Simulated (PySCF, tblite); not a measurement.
# C₃H₄: protonation, NMR shifts, part 2 of 3

tblite 0.8.0 and PySCF 2.14.0. Atoms count from 0. Earlier steps stand in the parts before.

## 9. Relaxing the molecule at PBE0-D3(BJ)/def2-SVP

This step treats C₃H₅+, `C=[C+]C`.

The job: settings as JSON, then the geometry in Å.

```
{"job": {"xc": "PBE0", "basis": "def2-SVP", "d3": "d3bj", "grid": 1, "kind": "geom"}, "charge": 1, "multiplicity": 1}
C      1.684878     0.253859     0.104710
C      0.434408     0.136263     0.127418
C     -0.943158     0.003431     0.149601
H      2.365843    -0.485745    -0.309543
H     -1.420788     0.297027    -0.787752
H     -1.224625    -1.017713     0.442650
H     -1.340270     0.618845     0.972461
H      2.239519     1.102242     0.496916
```

What it wrote:

```text
step   0  E = -116.71484822  max force = 0.018286
step   1  E = -116.71735296  max force = 0.001369
step   2  E = -116.71739020  max force = 0.000536
step   3  E = -116.71743131  max force = 0.001023
step   4  E = -116.71719317  max force = 0.005913
step   5  E = -116.71750838  max force = 0.002940
step   6  E = -116.71755988  max force = 0.001828
step   7  E = -116.71762442  max force = 0.000966
step   8  E = -116.71763369  max force = 0.001294
step   9  E = -116.71764982  max force = 0.000208
step  10  E = -116.71765159  max force = 0.000145
optimisation converged
```

Wall time 15 s (1 thread of Intel Xeon Platinum 8259CL at 2.50GHz, shared host).

Along the way: (the energy doesn't fall at every step)

```
step  energy from step 0 (eV)  largest force component (eV/Å)
   0                   0.0000                          0.9403
   1                  -0.0682                          0.0704
   2                  -0.0692                          0.0276
   3                  -0.0703                          0.0526
   4                  -0.0638                          0.3041
   5                  -0.0724                          0.1512
   6                  -0.0738                          0.0940
   7                  -0.0755                          0.0497
   8                  -0.0758                          0.0665
   9                  -0.0762                          0.0107
  10                  -0.0763                          0.0075
```

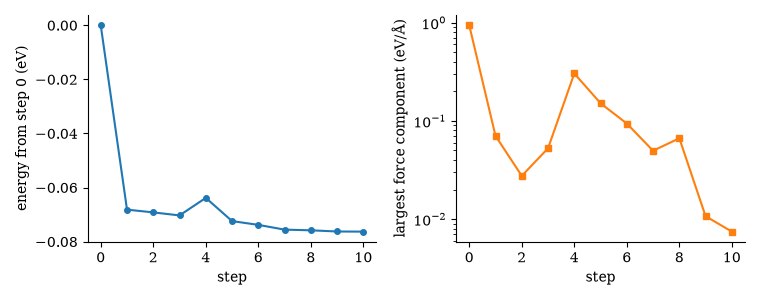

Energy and force, step by step.

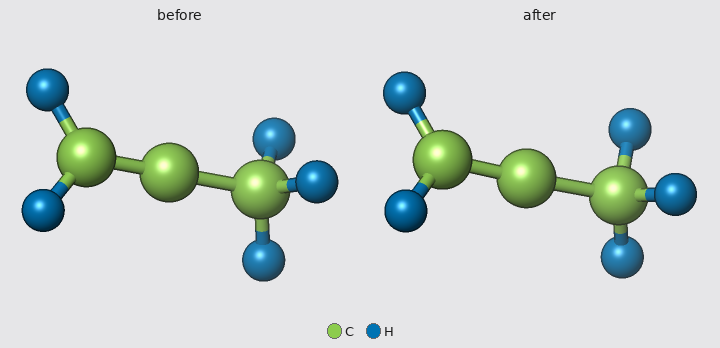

Before and after, at one scale.

Close pairs (by a distance rule), those that changed most:

```
 bond  before (Å)  after (Å)  change (Å)
C2–H6       1.102      1.123      +0.021
C0–H3       1.087      1.105      +0.018
C0–C1       1.256      1.274      +0.018
C0–H7       1.087      1.104      +0.017
C1–C2       1.384      1.400      +0.016
C2–H4       1.092      1.103      +0.011
C2–H5       1.099      1.104      +0.004
```

The end geometry stands in the next job.

```
                         at the end point                 value
  point group (found at 0.08 Å tolerance)                    Cs
rotational constants (GHz, main isotopes)  99.176, 8.316, 8.099
```

## 10. Harmonic vibrations (C₃H₅+): PBE0-D3(BJ)/def2-SVP

The job: settings as JSON, then the geometry in Å.

```
{"job": {"xc": "PBE0", "basis": "def2-SVP", "d3": "d3bj", "grid": 2, "kind": "hessian"}, "charge": 1, "multiplicity": 1}
C      1.709222     0.248472     0.110645
C      0.445721     0.087431     0.107413
C     -0.947940    -0.046208     0.137568
H      2.355981    -0.436902    -0.466714
H     -1.434244     0.157666    -0.831523
H     -1.292654    -0.967112     0.638392
H     -1.232642     0.801681     0.816492
H      2.188207     1.063692     0.680297
```

What it wrote:

```text
coarse grid: 6360 points
cycle   1  E = -116.6719295249  dE =  5.094e-01  |g| = 3.141e-01  |ddm| = 2.832e+00
cycle   2  E = -116.6277451344  dE =  4.418e-02  |g| = 5.295e-01  |ddm| = 7.968e-01
cycle   3  E = -116.6991425795  dE = -7.140e-02  |g| = 4.549e-02  |ddm| = 4.161e-01
cycle   4  E = -116.6996114002  dE = -4.688e-04  |g| = 2.514e-02  |ddm| = 6.670e-02
cycle   5  E = -116.6997840765  dE = -1.727e-04  |g| = 3.751e-03  |ddm| = 2.284e-02
cycle   6  E = -116.6997881614  dE = -4.085e-06  |g| = 7.201e-04  |ddm| = 3.887e-03
final grid: 60488 points
cycle   7  E = -116.7176628778  dE = -9.578e-06  |g| = 3.732e-03  |ddm| = 1.185e-02
cycle   8  E = -116.7176633330  dE = -4.552e-07  |g| = 3.545e-03  |ddm| = 6.290e-03
cycle   9  E = -116.7176666360  dE = -3.303e-06  |g| = 7.518e-04  |ddm| = 3.203e-03
cycle  10  E = -116.7176667885  dE = -1.525e-07  |g| = 6.711e-05  |ddm| = 6.490e-04
cycle  11  E = -116.7176667894  dE = -9.408e-10  |g| = 2.951e-05  |ddm| = 7.451e-05
cycle  12  E = -116.7176667897  dE = -2.371e-10  |g| = 4.759e-06  |ddm| = 2.847e-05
cycle  13  E = -116.7176667897  dE = -7.958e-12  |g| = 6.870e-07  |ddm| = 5.815e-06
converged SCF energy = -116.7176667897

mode    cm-1
  1     195.5
  2     287.1
  3     351.5
  4     539.4
  5     828.4
  6     920.9
  7     999.6
  8    1009.5
  9    1225.6
 10    1276.2
 11    1299.4
 12    1414.8
 13    1979.9
 14    2931.5
 15    3077.9
 16    3092.2
 17    3165.8
 18    3176.0
ZPE 166.109  H(298)-E 180.750  G(298)-E 100.283 kJ/mol  S 269.89 J/(mol K)
```

Wall time 38 s (1 thread of Intel Xeon Platinum 8259CL at 2.50GHz, shared host); peak memory 0.99 GiB.

Zero-point energy 166.11 kJ/mol (xTB gave 159.70).

## 11. Single point (C₃H₅+): wB97X-D3(BJ)/def2-TZVP

Geometry: PBE0-D3(BJ)/def2-SVP.

Settings changed since step 10:

```diff
@@ -1,2 +1,2 @@
-{"job": {"xc": "PBE0", "basis": "def2-SVP", "d3": "d3bj", "grid": 2, "kind": "hessian"}, "charge": 1, "multiplicity": 1}
+{"job": {"kind": "sp", "xc": "wB97X", "basis": "def2-TZVP", "d3": "d3bj", "grid": 2}, "charge": 1, "multiplicity": 1}
 C      1.709222     0.248472     0.110645
```

What it wrote:

```text
coarse grid: 6360 points
cycle   1  E = -117.0163165360  dE =  6.484e-01  |g| = 3.584e-01  |ddm| = 1.964e+00
cycle   2  E = -117.0344804520  dE = -1.816e-02  |g| = 3.261e-01  |ddm| = 4.495e-01
cycle   3  E = -117.0586991313  dE = -2.422e-02  |g| = 4.753e-02  |ddm| = 2.245e-01
cycle   4  E = -117.0593873258  dE = -6.882e-04  |g| = 1.944e-02  |ddm| = 7.943e-02
cycle   5  E = -117.0595008304  dE = -1.135e-04  |g| = 3.842e-03  |ddm| = 2.105e-02
cycle   6  E = -117.0595161249  dE = -1.529e-05  |g| = 1.725e-03  |ddm| = 9.149e-03
cycle   7  E = -117.0595180533  dE = -1.928e-06  |g| = 6.248e-04  |ddm| = 2.434e-03
final grid: 60488 points
cycle   8  E = -117.0497545080  dE = -2.060e-05  |g| = 1.471e-03  |ddm| = 5.035e-02
cycle   9  E = -117.0497549648  dE = -4.567e-07  |g| = 6.217e-04  |ddm| = 2.709e-03
cycle  10  E = -117.0497550517  dE = -8.691e-08  |g| = 1.623e-04  |ddm| = 6.615e-04
cycle  11  E = -117.0497550603  dE = -8.606e-09  |g| = 8.474e-05  |ddm| = 1.541e-04
converged SCF energy = -117.0497550603
```

Run time: 2.7 s. Hardware: 1 thread of Intel Xeon Platinum 8259CL at 2.50GHz, shared host; peak memory 0.5 GiB.

## 12. Single point (C₃H₄): wB97X-D3(BJ)/def2-TZVP in chloroform

Geometry: PBE0-D3(BJ)/def2-SVP.

The job: settings as JSON, then the geometry in Å.

```
{"job": {"kind": "sp", "xc": "wB97X", "basis": "def2-TZVP", "d3": "d3bj", "grid": 2, "solvent": "chloroform"}, "charge": 0, "multiplicity": 1}
C      1.702203    -0.080405    -0.043925
C      0.498476    -0.022530     0.072616
C     -0.946302     0.046852     0.212493
H      2.770066    -0.131408    -0.147240
H     -1.417693     0.392207    -0.720733
H     -1.367507    -0.940339     0.458361
H     -1.232760     0.745302     1.014068
```

What it wrote:

```text
final grid: 55112 points
cycle   1  E = -116.7573650032  dE = -2.693e-04  |g| = 8.500e-03  |ddm| = 8.363e-02
cycle   2  E = -116.7573905523  dE = -2.555e-05  |g| = 4.784e-03  |ddm| = 2.407e-02
cycle   3  E = -116.7573966240  dE = -6.072e-06  |g| = 1.794e-03  |ddm| = 5.849e-03
cycle   4  E = -116.7573976447  dE = -1.021e-06  |g| = 9.484e-04  |ddm| = 3.966e-03
cycle   5  E = -116.7573979377  dE = -2.929e-07  |g| = 9.625e-05  |ddm| = 1.730e-03
cycle   6  E = -116.7573979409  dE = -3.214e-09  |g| = 3.103e-05  |ddm| = 2.910e-04
converged SCF energy = -116.7573979409
```

Wall time 2.3 s (1 thread of Intel Xeon Platinum 8259CL at 2.50GHz, shared host); peak memory 0.49 GiB.

## 13. Single point (C₃H₅+): wB97X-D3(BJ)/def2-TZVP in chloroform

Geometry: PBE0-D3(BJ)/def2-SVP.

The job: settings as JSON, then the geometry in Å.

```
{"job": {"kind": "sp", "xc": "wB97X", "basis": "def2-TZVP", "d3": "d3bj", "grid": 2, "solvent": "chloroform"}, "charge": 1, "multiplicity": 1}
C      1.709222     0.248472     0.110645
C      0.445721     0.087431     0.107413
C     -0.947940    -0.046208     0.137568
H      2.355981    -0.436902    -0.466714
H     -1.434244     0.157666    -0.831523
H     -1.292654    -0.967112     0.638392
H     -1.232642     0.801681     0.816492
H      2.188207     1.063692     0.680297
```

What it wrote:

```text
final grid: 60488 points
cycle   1  E = -117.1306279211  dE = -1.111e-04  |g| = 7.581e-03  |ddm| = 9.685e-02
cycle   2  E = -117.1306341973  dE = -6.276e-06  |g| = 6.410e-03  |ddm| = 2.414e-02
cycle   3  E = -117.1306440544  dE = -9.857e-06  |g| = 8.438e-04  |ddm| = 4.470e-03
cycle   4  E = -117.1306443212  dE = -2.668e-07  |g| = 2.116e-04  |ddm| = 3.308e-03
cycle   5  E = -117.1306443406  dE = -1.939e-08  |g| = 5.904e-05  |ddm| = 6.077e-04
cycle   6  E = -117.1306443425  dE = -1.924e-09  |g| = 2.215e-05  |ddm| = 1.059e-04
converged SCF energy = -117.1306443425
```

Wall time 2.8 s (1 thread of Intel Xeon Platinum 8259CL at 2.50GHz, shared host); peak memory 0.53 GiB.

## 14. Protonation: wB97X-D3(BJ)/def2-TZVP

This step combines the energies above: geometries from PBE0-D3(BJ)/def2-SVP, zero-point and thermal terms from PBE0-D3(BJ)/def2-SVP.

The job: settings as JSON, then the geometry in Å.

```
{"job": {"kind": "pa", "geom": {"xc": "PBE0", "basis": "def2-SVP", "d3": "d3bj", "grid": 1}, "hess": 1, "level": {"xc": "wB97X", "basis": "def2-TZVP", "d3": "d3bj", "solvents": ["chloroform"]}}, "charge": 0, "multiplicity": 1}
C      1.702203    -0.080405    -0.043925
C      0.498476    -0.022530     0.072616
C     -0.946302     0.046852     0.212493
H      2.770066    -0.131408    -0.147240
H     -1.417693     0.392207    -0.720733
H     -1.367507    -0.940339     0.458361
H     -1.232760     0.745302     1.014068
```

Output (the driver's rows laid out field by field):

```text
protonation site by site, wB97X-D3(BJ)/def2-TZVP // PBE0-D3(BJ)/def2-SVP

row 1
  formula                 C3H5
  charge                  1
  multiplicity            1
  smiles                  C=[C+]C
  kept                    yes
  pieces                  1
  point_group             Cs
  atom                    0
  element                 C
  electronic              777.78
  enthalpy                762.58
  free_energy             737.06
  solution                chloroform 939.24
  share_gas               1.0
  share_solution          chloroform 1.0
```

Wall time 98 s (1 thread of Intel Xeon Platinum 8259CL at 2.50GHz, shared host); peak memory 0.53 GiB.

Energy given off on adding a proton (kJ/mol, gas phase, 298 K for the thermal columns):

```
site  product  electronic  enthalpy  free energy
  C0  C=[C+]C       777.8     762.6        737.1
```

Free energies in a continuum (kJ/mol, same sign; the bare proton is left unsolvated, so these are no solution acidities or basicities): chloroform: C0 939.2.

## 15. NMR shifts: GIAO PBE0/pcSseg-1

The job: settings as JSON, then the geometry in Å.

```
{"job": {"kind": "nmr", "xc": "PBE0", "basis": "pcSseg-1", "pop": false}, "charge": 0, "multiplicity": 1}
C      1.702203    -0.080405    -0.043925
C      0.498476    -0.022530     0.072616
C     -0.946302     0.046852     0.212493
H      2.770066    -0.131408    -0.147240
H     -1.417693     0.392207    -0.720733
H     -1.367507    -0.940339     0.458361
H     -1.232760     0.745302     1.014068
```

Level: GIAO PBE0/pcSseg-1 NMR shielding, non-relativistic, gas phase.

What it wrote:

```text
coarse grid: 5744 points
cycle   1  E = -116.4443512994  dE =  2.070e-01  |g| = 3.148e-01  |ddm| = 2.449e+00
cycle   2  E = -116.4514994903  dE = -7.148e-03  |g| = 2.700e-01  |ddm| = 7.118e-01
cycle   3  E = -116.4708918298  dE = -1.939e-02  |g| = 4.304e-02  |ddm| = 2.634e-01
cycle   4  E = -116.4710149799  dE = -1.232e-04  |g| = 3.784e-02  |ddm| = 5.191e-02
cycle   5  E = -116.4713719086  dE = -3.569e-04  |g| = 1.862e-03  |ddm| = 2.353e-02
cycle   6  E = -116.4713727280  dE = -8.194e-07  |g| = 4.219e-04  |ddm| = 2.668e-03
final grid: 55112 points
cycle   7  E = -116.4904658063  dE = -1.274e-05  |g| = 4.351e-03  |ddm| = 2.111e-02
cycle   8  E = -116.4904658779  dE = -7.157e-08  |g| = 4.398e-03  |ddm| = 7.325e-03
cycle   9  E = -116.4904706191  dE = -4.741e-06  |g| = 1.124e-03  |ddm| = 3.454e-03
cycle  10  E = -116.4904709356  dE = -3.164e-07  |g| = 1.114e-04  |ddm| = 7.726e-04
cycle  11  E = -116.4904709381  dE = -2.574e-09  |g| = 4.467e-05  |ddm| = 9.630e-05
cycle  12  E = -116.4904709386  dE = -4.897e-10  |g| = 3.373e-06  |ddm| = 3.626e-05
converged SCF energy = -116.4904709386

GIAO shielding tensors (ppm)
atom      isotropic    diamagn.    paramagn.     s11        s22        s33       span
  0 C      110.923     257.099    -146.175     36.510     36.512    259.747    223.237
  1 C      102.112     264.115    -162.002      6.240      6.240    293.857    287.617
  2 C      180.166     248.710     -68.544    172.216    172.217    196.065     23.849
  3 H       29.611      32.562      -2.951     24.613     24.613     39.607     14.994
  4 H       29.433      27.672       1.760     24.675     27.543     36.080     11.405
  5 H       29.432      27.395       2.038     24.674     27.543     36.080     11.405
  6 H       29.432      27.257       2.175     24.674     27.543     36.080     11.405
```

Wall time 2.6 s (1 thread of Intel Xeon Platinum 8259CL at 2.50GHz, shared host).

The references, computed at this level on geometries of the same kind, shield at (ppm): 1H TMS 31.27, 13C TMS 184.4. Their shielding less the atom's gives the shift. The references are single molecules in the gas phase. Atoms listed in one row are averaged.

```
     atoms                              environment  σ (ppm)  δ (ppm)  δ scaled to CDCl3
        C1                            alkyne carbon    102.1     82.3               79.4
        C0                   terminal alkyne carbon    110.9     73.5               70.8
        C2                propargylic methyl carbon    180.2      4.2                3.6
H4, H5, H6  hydrogen on a propargylic methyl carbon    29.43     1.83               1.95
        H3     hydrogen on a terminal alkyne carbon    29.61     1.66               1.79
```

The scaled column applies a straight-line fit of computed shieldings to shifts measured in CDCl3 (root-mean-square error 0.21 ppm for H, 2.0 ppm for C).

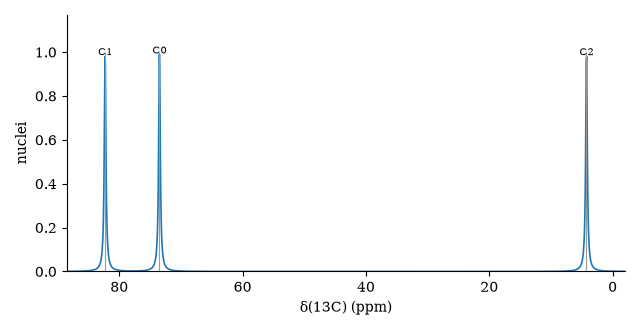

13C lines at the computed shifts, without couplings. Lines are broadened to a width of 0.31 ppm (Lorentzian).

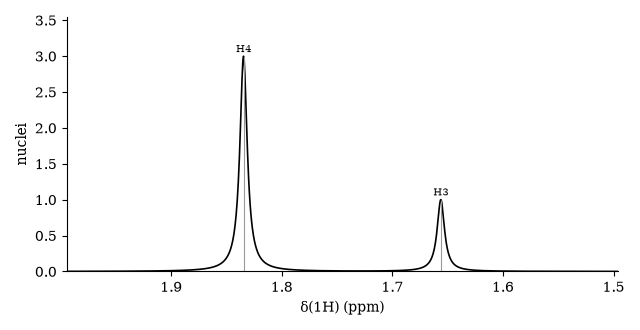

1H lines at the computed shifts, without couplings. Lines are broadened to a width of 0.01 ppm (Lorentzian).

## 16. NMR shifts (C₃H₅+): GIAO PBE0/pcSseg-1

The job: settings as JSON, then the geometry in Å.

```
{"job": {"kind": "nmr", "xc": "PBE0", "basis": "pcSseg-1", "pop": false}, "charge": 1, "multiplicity": 1}
C      1.709222     0.248472     0.110645
C      0.445721     0.087431     0.107413
C     -0.947940    -0.046208     0.137568
H      2.355981    -0.436902    -0.466714
H     -1.434244     0.157666    -0.831523
H     -1.292654    -0.967112     0.638392
H     -1.232642     0.801681     0.816492
H      2.188207     1.063692     0.680297
```

Method: GIAO PBE0/pcSseg-1 NMR shielding, non-relativistic, gas phase.

What it wrote:

```text
coarse grid: 6360 points
cycle   1  E = -116.7366916475  dE =  5.312e-01  |g| = 3.179e-01  |ddm| = 2.520e+00
cycle   2  E = -116.6936479108  dE =  4.304e-02  |g| = 5.363e-01  |ddm| = 6.149e-01
cycle   3  E = -116.7638153264  dE = -7.017e-02  |g| = 4.697e-02  |ddm| = 3.316e-01
cycle   4  E = -116.7642847358  dE = -4.694e-04  |g| = 2.609e-02  |ddm| = 5.739e-02
cycle   5  E = -116.7644623823  dE = -1.776e-04  |g| = 4.199e-03  |ddm| = 1.879e-02
cycle   6  E = -116.7644671400  dE = -4.758e-06  |g| = 9.168e-04  |ddm| = 3.405e-03
final grid: 60488 points
cycle   7  E = -116.7824900431  dE = -1.041e-05  |g| = 3.808e-03  |ddm| = 1.494e-02
cycle   8  E = -116.7824901923  dE = -1.491e-07  |g| = 3.758e-03  |ddm| = 4.939e-03
cycle   9  E = -116.7824937342  dE = -3.542e-06  |g| = 8.552e-04  |ddm| = 2.687e-03
cycle  10  E = -116.7824939244  dE = -1.902e-07  |g| = 8.138e-05  |ddm| = 5.885e-04
cycle  11  E = -116.7824939258  dE = -1.383e-09  |g| = 3.072e-05  |ddm| = 6.387e-05
cycle  12  E = -116.7824939260  dE = -2.422e-10  |g| = 6.102e-06  |ddm| = 2.479e-05
converged SCF energy = -116.7824939260

GIAO shielding tensors (ppm)
atom      isotropic    diamagn.    paramagn.     s11        s22        s33       span
  0 C      111.978     262.038    -150.060    -14.142    138.623    211.453    225.595
  1 C     -151.813     272.118    -423.930   -270.668   -132.729    -52.042    218.626
  2 C      152.921     251.477     -98.556    123.406    165.693    169.665     46.259
  3 H       23.345      25.975      -2.630     21.446     22.953     25.636      4.191
  4 H       26.223      26.195       0.027     22.849     24.179     31.639      8.790
  5 H       26.212      25.918       0.294     22.849     24.161     31.628      8.779
  6 H       26.517      25.128       1.388     23.456     24.029     32.065      8.609
  7 H       23.474      25.952      -2.478     21.456     22.877     26.089      4.634
```

Wall time 3 s (1 thread of Intel Xeon Platinum 8259CL at 2.50GHz, shared host); peak memory 0.38 GiB.

The references, computed at this level on geometries of the same kind, shield at (ppm): 1H TMS 31.27, 13C TMS 184.4. Their shielding less the atom's gives the shift. The references are single molecules in the gas phase. Atoms listed in one row are averaged.

```
     atoms                       environment  σ (ppm)  δ (ppm)
        C1              carbon bonded to 2 C   -151.8    336.2
        C0           carbon bonded to C, 2 H    112.0     72.4
        C2           carbon bonded to C, 3 H    152.9     31.5
        H3  hydrogen on a carbon bonded to C    23.34     7.92
        H7  hydrogen on a carbon bonded to C    23.47     7.79
H4, H5, H6  hydrogen on a carbon bonded to C    26.32     4.95
```

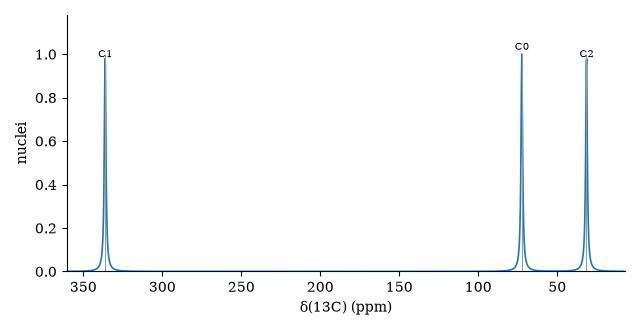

13C lines at the computed shifts, without couplings. Lines are broadened to a width of 1 ppm (Lorentzian).

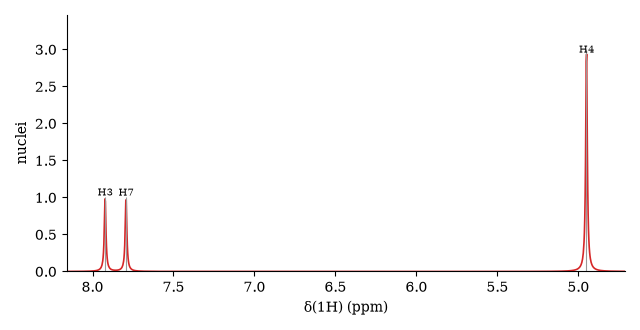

1H lines at the computed shifts, without couplings. Lines are broadened to a width of 0.01 ppm (Lorentzian).

[end of part 2 of 3]
